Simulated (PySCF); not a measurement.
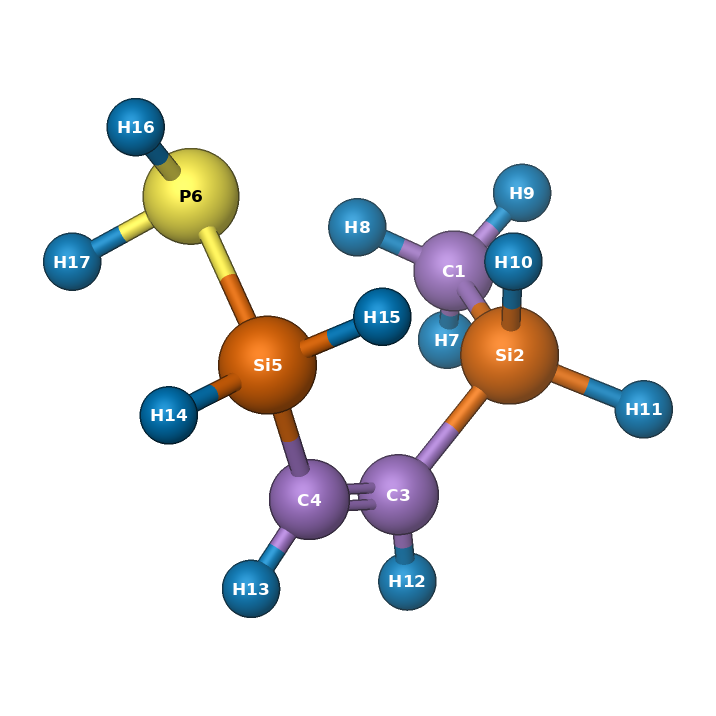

The geometry was computed by an optimisation with PBE0-D3(BJ)/def2-SVP. No frequency run is at hand to confirm it as a minimum. Properties computed with B3LYP/pcJ-1 indirect spin-spin coupling, non-relativistic, gas phase (PySCF 2.14.0). Isotopes: 13C, 1H, 31P, 29Si.

Give the spin–spin coupling constants of these pairs, with the number of bonds between them: C1/Si2, C4/Si5, Si5/H15, P6/H16, Si2/H7, C3/Si5, Si5/H16, P6/H14, Si2/Si5, C3/P6, P6/H13.

| pair | bonds apart | J (Hz) |
| --- | --- | --- |
| C1, Si2 | 1 | −52.3 |
| C4, Si5 | 1 | −68.4 |
| Si5, H15 | 1 | −224.2 |
| P6, H16 | 1 | 161.0 |
| Si2, H7 | 2 | 6.0 |
| C3, Si5 | 2 | −4.3 |
| Si5, H16 | 2 | 4.9 |
| P6, H14 | 2 | −3.2 |
| Si2, Si5 | 3 | 11.4 |
| C3, P6 | 3 | 1.6 |
| P6, H13 | 3 | 4.9 |

The B3LYP/pcJ-1 indirect spin-spin coupling run behind this (17 atoms in its input) took 1.9 min (wall time) on one thread (processor not recorded).
